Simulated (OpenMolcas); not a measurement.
## Run report: CH$_{2}$BN, excited-state calculation (part 1 of 2)

- system: CH$_{2}$BN, SMILES BC#N
- method: MC-PDFT (tPBE)/ANO-RCC-VDZ, DKH2 (OpenMolcas 26.06)

The geometry comes from this level: PBE0-D4/def2-TZVP.

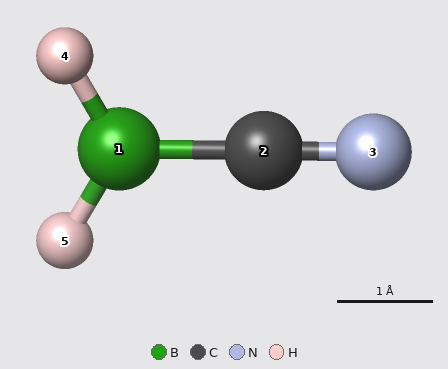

Figure 1. The structure (ball-and-stick view, seen at a tilt; atoms are numbered from 1 in the order of the input). Bond lengths as drawn: B–C 1.52 Å, B–H 1.19 Å and C–N 1.15 Å.

Summary

| quantity | value |
| --- | --- |
| outcome | converged |
| total energy | −118.735737 hartree |
| basis functions | 31 |
| hardware | 1 thread of Intel Xeon @ 2.90GHz (Ice Lake), 64 GiB of memory available, shared host |
| wall time | 3.6 s |
| peak memory | 0.085 GiB |

Input
```
* CH2BN MC-PDFT

&gateway
  coord
  coord.xyz
  basis
  ANO-RCC-VDZ
  group
  NoSym
  ricd

&seward

&rasscf
  fileorb
  $CurrDir/step2.RasOrb
  spin
  1
  nactel
  2 0 0
  inactive
  9
  ras2
  3
  ciroot
  3 3 1
  orblisting
  Nothing
  cmsi

&mcpdft
  ksdft
  T:PBE
  mspdft
```

File coord.xyz
```
5

B     -0.219200     0.441300    -0.341900
C      0.352700    -0.696700     0.490700
N      0.786500    -1.559600     1.122200
H     -0.744300     0.187400    -1.377600
H     -0.125900     1.554000     0.065300
```

Command:
```bash
export MOLCAS_MEM=1860
pymolcas step8.input > step8.log
```

Output
```
--- Start Module: gateway ---

                                              &GATEWAY

                       available to each process: 1.9 GB of memory, 1 thread

++    Symmetry information:
      ---------------------

                    Character Table for C1

                             E
                    a        1  x, y, xy, Rz, z, xz, Ry, yz, Rx, I
--

++    Basis set information:
      ----------------------

      Basis set label: B.ANO-RCC...3S2P.

      Electronic valence basis set:
      ------------------
      Associated Effective Charge   5.000000 au
      Associated Actual Charge      5.000000 au
      Nuclear Model: Point charge

      Shell  nPrim  nBasis  Cartesian Spherical Contaminant
         s      14       3        X
         p       9       2        X

      Basis set label: C.ANO-RCC...3S2P.

      Electronic valence basis set:
      ------------------
      Associated Effective Charge   6.000000 au
      Associated Actual Charge      6.000000 au
      Nuclear Model: Point charge

      Shell  nPrim  nBasis  Cartesian Spherical Contaminant
         s      14       3        X
         p       9       2        X

      Basis set label: N.ANO-RCC...3S2P.

      Electronic valence basis set:
      ------------------
      Associated Effective Charge   7.000000 au
      Associated Actual Charge      7.000000 au
      Nuclear Model: Point charge

      Shell  nPrim  nBasis  Cartesian Spherical Contaminant
         s      14       3        X
         p       9       2        X

      Basis set label: H.ANO-RCC...2S.

      Electronic valence basis set:
      ------------------
      Associated Effective Charge   1.000000 au
      Associated Actual Charge      1.000000 au
      Nuclear Model: Point charge

      Shell  nPrim  nBasis  Cartesian Spherical Contaminant
         s       8       2        X
--

++    Molecular structure info:
      -------------------------

                    ************************************************
                    **** Cartesian Coordinates / bohr, angstrom ****
                    ************************************************

     Center  Label                x              y              z                     x              y              z
        1      B1              -0.414228       0.833936      -0.646097             -0.219200       0.441300      -0.341900
        2      C2               0.666506      -1.316572       0.927289              0.352700      -0.696700       0.490700
        3      N3               1.486270      -2.947217       2.120651              0.786500      -1.559600       1.122200
        4      H4              -1.406523       0.354135      -2.603287             -0.744300       0.187400      -1.377600
        5      H5              -0.237917       2.936634       0.123399             -0.125900       1.554000       0.065300

                    ***************************************
                    *    InterNuclear Distances / bohr    *
                    ***************************************

               1 B1            2 C2            3 N3            4 H4            5 H5
    1 B1       0.000000
    2 C2       2.875451        0.000000
    3 N3       5.056076        2.180625        0.000000
    4 H4       2.246208        4.421954        6.448469        0.000000
    5 H5       2.246008        4.421989        6.448375        3.933162        0.000000

                    *******************************************
                    *    InterNuclear Distances / angstrom    *
                    *******************************************

               1 B1            2 C2            3 N3            4 H4            5 H5
    1 B1       0.000000
    2 C2       1.521623        0.000000
    3 N3       2.675560        1.153937        0.000000
    4 H4       1.188642        2.339997        3.412383        0.000000
    5 H5       1.188536        2.340016        3.412333        2.081340        0.000000

                    **************************************
                    *    Valence Bond Angles / degree    *
                    **************************************
                          Atom centers                 Phi
                      2 C2       1 B1       4 H4       118.89
                      2 C2       1 B1       5 H5       118.89
                      4 H4       1 B1       5 H5       122.22
                      1 B1       2 C2       3 N3       179.99

           ***************************************************************
           *              Valence Dihedral Angles / degree               *
           ***************************************************************
                    Atom centers                       Phi1     Phi2     Theta
           3 N3       2 C2       1 B1       4 H4        179.99   118.89   162.59
           3 N3       2 C2       1 B1       5 H5        179.99   118.89   -17.42
--

            Nuclear Potential Energy             46.20723234 au

--- Stop Module: gateway /rc=_RC_ALL_IS_WELL_ ---

--- Start Module: seward ---

                                              &SEWARD

                       available to each process: 1.9 GB of memory, 1 thread

               SEWARD will generate:
                  Multipole Moment integrals up to order  2
                  Kinetic Energy integrals
                  Nuclear Attraction integrals (point charge)
                  One-Electron Hamiltonian integrals
                  Velocity integrals
                  Relativistic Douglas-Kroll-Hess integrals:
                    - Parametrization         : EXP
                    - DKH order of Hamiltonian: 2
                    - DKH order of Properties : 0
                         - multipole moment operators
                         - electric potential operators
                         - contact operators
                  Orbital angular momentum around (  0.5789  -1.1420   0.7997 )
                  Velocity quadrupole around (  0.5789  -1.1420   0.7997 )
                  Atomic mean-field integrals
                  RI decomposed two-electron repulsion integrals stored Cholesky style
                   - acCD auxiliary basis
                   - CD Threshold:   1.00E-04

                   Integrals are discarded if absolute value <: 1.00E-14
                   Integral cutoff threshold is set to       <: 1.00E-16

            Nuclear Potential Energy             46.20723234 au

      Basis set specifications :
      Symmetry species         a
      Basis functions           31

--- Stop Module: seward /rc=_RC_ALL_IS_WELL_ ---

--- Start Module: rasscf ---

                                              &RASSCF

                       available to each process: 1.9 GB of memory, 1 thread

      Header of the ONEINT file:
      --------------------------

      OrdInt status: non-squared

      Cartesian coordinates in angstrom:
      -----------------------------------------------------
      No.  Label        X            Y            Z
      -----------------------------------------------------
       1   B1        -0.21920000   0.44130000  -0.34190000
       2   C2         0.35270000  -0.69670000   0.49070000
       3   N3         0.78650000  -1.55960000   1.12220000
       4   H4        -0.74430000   0.18740000  -1.37760000
       5   H5        -0.12590000   1.55400000   0.06530000
      -----------------------------------------------------
      Nuclear repulsion energy =   46.20723234

++    Wave function specifications:
      -----------------------------

      Number of closed shell electrons          18
      Number of electrons in active shells       2
      Max number of holes in RAS1 space          0
      Max nr of electrons in RAS3 space          0
      Number of inactive orbitals                9
      Number of active orbitals                  3
      Number of secondary orbitals              19
      Spin quantum number                      0.0
      State symmetry                             1
--

++    Orbital specifications:
      -----------------------

      Symmetry species                           1
                                                 a
      Frozen orbitals                            0
      Inactive orbitals                          9
      Active orbitals                            3
      RAS1 orbitals                              0
      RAS2 orbitals                              3
      RAS3 orbitals                              0
      Secondary orbitals                        19
      Deleted orbitals                           0
      Number of basis functions                 31
--

++    CI expansion specifications:
      ----------------------------

      Number of CSFs                             6
      Number of spin combinations                6
      Number of determinants                     9
      Number of root(s) required                 3
      Root chosen for geometry opt.              3
      CI roots used                              1     2     3
      weights                                0.333 0.333 0.333
      highest root included in the CI            3
      max. size of the explicit Hamiltonian      6
--

++    Optimization specifications:
      ----------------------------

      RASSCF algorithm: LK RI/DF
      Maximum number of macro iterations       200
      Maximum number of SX iterations          100
      Threshold for RASSCF energy            1.000E-08
      Threshold for max MO rotation          1.000E-01
      Threshold for max BLB element          1.000E-04
      Level shift parameter                  5.000E-01
      Make Quasi-Newton update
--

      The MO-coefficients are taken from the file:
      step2.RasOrb
      Title: RASSCF average (pseudo-natural) orbitals

      Total molecular charge    0.00

      ************************************************************************************************************************
      *                                            Wave function control section                                             *
      ************************************************************************************************************************

                                         RASSCF iterations: Energy and convergence statistics
                                         ----------------------------------------------------

          iter iter root      energy       change     param      element    value   shift minimum  type update hh:mm:ss
 Nr of preliminary CI iterations:   1
        1   1    3    0  -117.91107503    0.00E+00  -7.59E-06    7  14 1  1.51E-05   0.27   0.00    SX    NO    0:00:00
        2   1    3    0  -117.91107503   -4.19E-10   3.64E-06    6  29 1 -3.64E-06   0.27   0.00    SX    NO    0:00:00
        3   1    2    0  -117.91107503   -3.94E-11  -3.10E-06    7  14 1  6.18E-06   0.27   0.00    SX    NO    0:00:00
        4   1    2    0  -117.91107503   -5.30E-11  -3.55E-06    6  29 1 -1.82E-06   0.27   0.00    SX    NO    0:00:00
      Convergence after  4 iterations
        5   1    2    0  -117.91107503   -1.14E-11  -3.55E-06    7  14 1  2.53E-06   0.27   0.00    SX    NO    0:00:00

    CMS INTERMEDIATE-STATE OPTIMIZATION
     START MATRIX          XMS INTERMEDIATE STATES
     OPT ALGO                               NEWTON
     Q_a-a THRESHOLD                      1.00E-08
     GRAD  THRESHOLD                      1.00E-10
     MAX CYCLES                                100
     MIN CYCLES                                  5
 =======================================================================
      Cycle       Q_a-a        Difference  # Pos.     Largest    Step
                                           Hessian    Gradient   Scaled
 -----------------------------------------------------------------------
         0      2.46112135     0.00E+000      0     0.0000E+000   1.0
         1      2.53536809     7.42E-002      2     1.4232E-001   1.0
         2      2.59440902     5.90E-002      1     1.6374E-001   1.0
         3      2.66979091     7.54E-002      1     1.4974E-001   1.0
         4      2.68003686     1.02E-002      0     1.1158E-001   1.0
         5      2.68014508     1.08E-004      0     1.2167E-002   1.0
         6      2.68014508     9.22E-011      0     9.9363E-006   1.0
         7      2.68014508    -4.44E-016      0     6.0423E-011   1.0
    CONVERGENCE REACHED
 =======================================================================

 =======================================================================

           Do_Rotate.txt is found in scratch directory.
           Following properties are for CMS intermediate states.

 =======================================================================

      ************************************************************************************************************************
                                                      Wave function printout:
                       occupation of active orbitals, and spin coupling of open shells (u,d: Spin up or down)
      ************************************************************************************************************************

      Note: transformation to natural orbitals
      has been made, which may change the order of the CSFs.

      printout of CI-coefficients larger than  0.05 for root  1
      energy=    -118.067736
      conf/sym  111     Coeff  Weight
             1  200  -0.69099 0.47746
             2  ud0  -0.67994 0.46232
             3  u0d  -0.12303 0.01514
             4  020   0.12783 0.01634
             5  0ud   0.16420 0.02696

      printout of CI-coefficients larger than  0.05 for root  2
      energy=    -117.819790
      conf/sym  111     Coeff  Weight
             1  200  -0.68438 0.46838
             2  ud0   0.59020 0.34833
             3  u0d   0.33940 0.11519
             4  020  -0.22816 0.05206
             6  002   0.12162 0.01479

      printout of CI-coefficients larger than  0.05 for root  3
      energy=    -117.845700
      conf/sym  111     Coeff  Weight
             1  200  -0.19863 0.03945
             2  ud0   0.40039 0.16031
             3  u0d  -0.69713 0.48599
             4  020   0.53844 0.28992
             5  0ud  -0.08596 0.00739
             6  002  -0.13016 0.01694

      Natural orbitals and occupation numbers for root  1
      sym 1:   1.670946   0.328747   0.000308

      Natural orbitals and occupation numbers for root  2
      sym 1:   1.905343   0.001836   0.092821

      Natural orbitals and occupation numbers for root  3
      sym 1:   0.067649   1.001955   0.930397

      ************************************************************************************************************************
      *                                                    Final results                                                     *
      ************************************************************************************************************************

++    Final optimization conditions:
      ------------------------------

      Average CI energy                            -117.91107503
      RASSCF energy for state  3                   -117.84569987
      Super-CI energy                                -0.00000000
      RASSCF energy change                           -0.00000000
      Max change in MO coefficients               2.960E-06
      Max non-diagonal density matrix element    -3.553E-06
      Maximum BLB matrix element                  2.533E-06
      (orbital pair   7,  14 in symmetry   1)
      Norm of electronic gradient            2.647E-01
--
```
